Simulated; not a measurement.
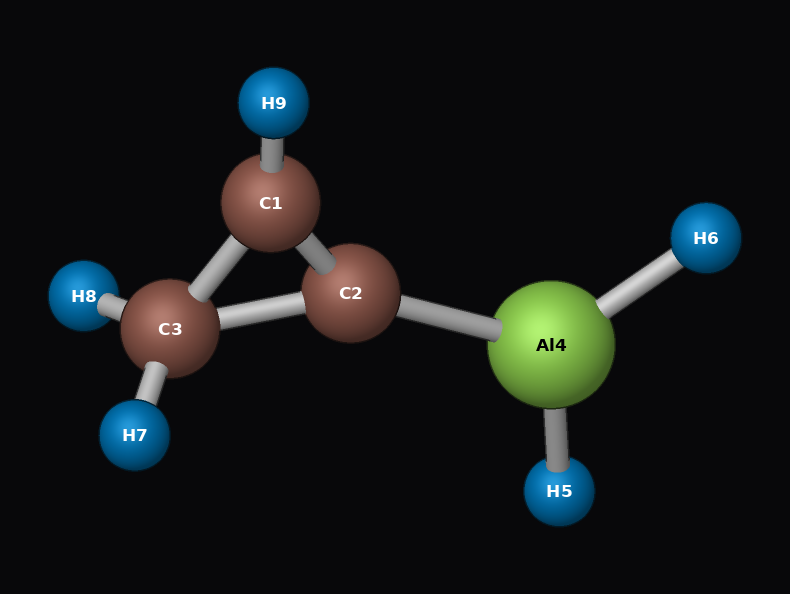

The questions are on Mulliken charges. The geometry was computed by an optimisation with PBE0-D4/def2-TZVP. No frequency run is at hand to confirm it as a minimum. Method: RKS PBE0-D4/def2-TZVP.

List the Mulliken charges.

| atom | value (e) |
| --- | --- |
| C1 | −0.10 |
| C2 | −0.24 |
| C3 | −0.23 |
| Al4 | 0.38 |
| H5 | −0.09 |
| H6 | −0.09 |
| H7 | 0.11 |
| H8 | 0.11 |
| H9 | 0.16 |

Mulliken values depend strongly on the basis set and can even reverse the polarity of a bond.

Timing: the PBE0-D4/def2-TZVP run behind this (9 atoms in its input) needed 17 s of wall time on 2 threads of Arm Neoverse V2. The host was shared with other jobs. The program was a development build.
